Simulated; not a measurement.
# Which axis? Three views of KBiO₃

KBiO₃ in the trigonal space group R3̄c; a = 5.956 Å and c = 14.324 Å. Cell and atoms were relaxed with PBEsol.

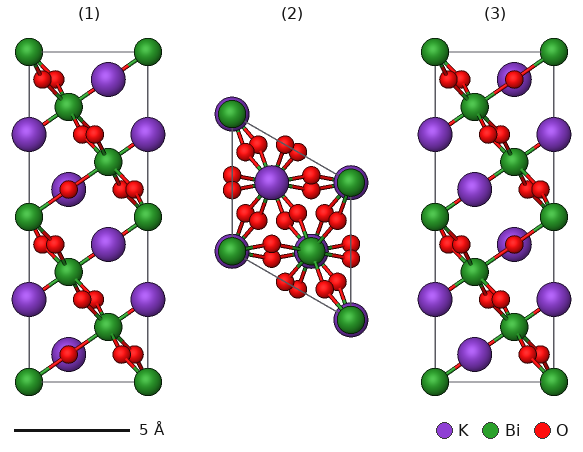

**Which panel looks down c?** Panel (2). Down c the outline of a hexagonal cell is a rhombus with angles of 60° and 120°, 5.96 Å on a side. The other two show rectangles of 5.16 by 14.32 Å, since a and b make an angle of 120° and so one of them is seen foreshortened.

Atoms that lie behind one another merge in such a view: the 50 balls drawn show at 30 places down a, 30 places down b and 28 places down c.

This arrangement was built for the calculation; it isn't taken from a measured crystal.

Cost of the run (cell relaxation, PBEsol, KBiO3, 10 atoms, k-mesh 6×6×6, cutoff 420 eV): 8.9 s of wall time on 4 threads of Arm Neoverse V2, shared host.
